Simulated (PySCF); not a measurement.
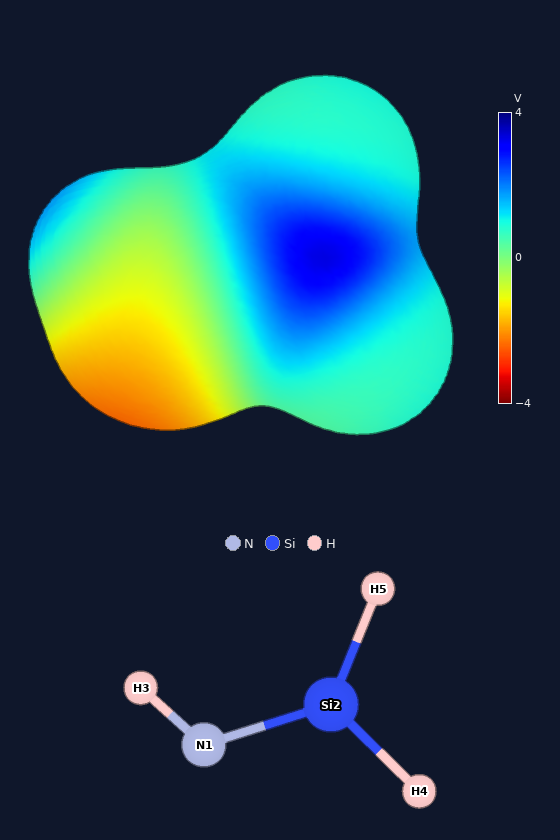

The picture shows: H₃NSi (SMILES N=[SiH2]). The electrostatic potential painted on the density surface at 0.004 e/bohr³, seen across its widest extent; the colour scale runs from red (negative) to blue (positive). The bare structure is drawn below in the same view.

Geometry: PBE0-D3(BJ)/def2-SVP.

Method: wB97X-D/def2-SVPD, SCF density, gas phase (PySCF 2.14.0).

```json
{"atom": "N", "x (Å)": "0.3110", "y (Å)": "-0.3438", "z (Å)": "1.1016"}
{"atom": "Si", "x (Å)": "-0.1736", "y (Å)": "-0.0596", "z (Å)": "-0.4001"}
{"atom": "H", "x (Å)": "0.7668", "y (Å)": "0.3872", "z (Å)": "1.6449"}
{"atom": "H", "x (Å)": "-0.8281", "y (Å)": "-1.1640", "z (Å)": "-1.1423"}
{"atom": "H", "x (Å)": "-0.0644", "y (Å)": "1.1895", "z (Å)": "-1.2191"}
```

Which sites attract a positive test charge, and which a negative one?

Answer. A positive charge is drawn to the negative regions and a negative charge to the positive ones. The most negative region (about −2.4 V) lies over N1, the most positive (about +3.2 V) over Si2. N1 is a likely acceptor of a hydrogen bond.

How polar is the molecule by this calculation?

Answer. Its dipole moment is 2.62 D.

Run time: the TDDFT wB97X-D/def2-SVPD run behind this (5 atoms in its input) took 2.5 s on one thread of Arm Neoverse V2, with a peak memory of 0.32 GiB. The host was shared with other jobs, which can slow a run.
